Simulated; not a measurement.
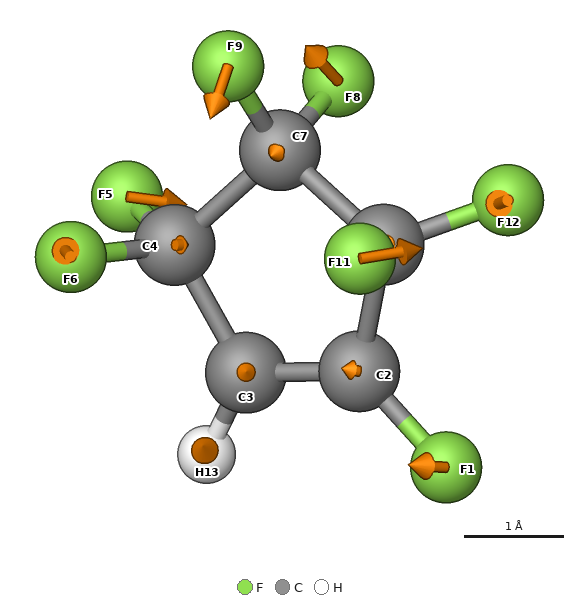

A relaxation of C₅HF₇. The starting structure is drawn; orange arrows show the displacements, magnified 10 times. The two geometries are superimposed by the best rigid fit.

The picture is a ball-and-stick view, seen at a tilt.

The start comes from PBE-D4/def2-SVP.

These are results of RKS PBE0-D4/def2-TZVP, not measurements.

Input file:
```yaml
crystal:
  periodic: [false, false, false]
  atoms:
    - {symbol: F, position_ang: [-1.451860, -2.024715, -0.970083]}
    - {symbol: C, position_ang: [-0.834308, -0.965594, -0.474956]}
    - {symbol: C, position_ang: [-1.351652, 0.261292, -0.287713]}
    - {symbol: C, position_ang: [-0.326598, 1.166950, 0.328354]}
    - {symbol: F, position_ang: [-0.281332, 2.386714, -0.270035]}
    - {symbol: F, position_ang: [-0.563267, 1.372567, 1.657835]}
    - {symbol: C, position_ang: [1.030248, 0.398946, 0.147398]}
    - {symbol: F, position_ang: [1.634849, 0.821057, -0.988245]}
    - {symbol: F, position_ang: [1.865080, 0.571965, 1.188728]}
    - {symbol: C, position_ang: [0.604220, -1.098018, -0.028493]}
    - {symbol: F, position_ang: [0.701615, -1.762172, 1.156181]}
    - {symbol: F, position_ang: [1.371581, -1.745912, -0.937252]}
    - {symbol: H, position_ang: [-2.378075, 0.582018, -0.507118]}
basis:
  gaussian: {orbitals: def2-TZVP}
hamiltonian: {xc: pbe0, dispersion: d4}
relax: {f_tol: 0.005, max_steps: 150}
```

Command:
```bash
dft run in.yaml --threads 4 --pin off --events-out ev --progress --plain --max-ram 66560MiB --backend cuda --devices 0, --max-vram 37GiB
```

### Which element moves most?

Fluorine: up to 0.075 Å, against 0.044 Å for hydrogen.

### Describe the change and its energy.

The atom that moves furthest after the best rigid fit is F8 (0.075 Å). Largest moves by element: F 0.075 Å, H 0.044 Å, C 0.022 Å. Near-neighbour distances that change, for instance: C2–C3 1.345 → 1.323 Å, C3–H13 1.098 → 1.081 Å, C10–F11 1.362 → 1.346 Å, C4–F6 1.366 → 1.351 Å. The energy falls by 0.069 eV in 9 accepted moves (10 points after the start). The largest force component goes from 0.73 to 0.0031 eV/Å. The line search rejected the trial step at point 6 of the run, counted from 0.

Run time: the PBE0-D4/def2-TZVP relaxation behind this (13 atoms in its input) took 30 s on one NVIDIA H100 GPU, with 4 threads of AMD EPYC 7R13. The host and GPU were shared with other jobs. The program was a development build.
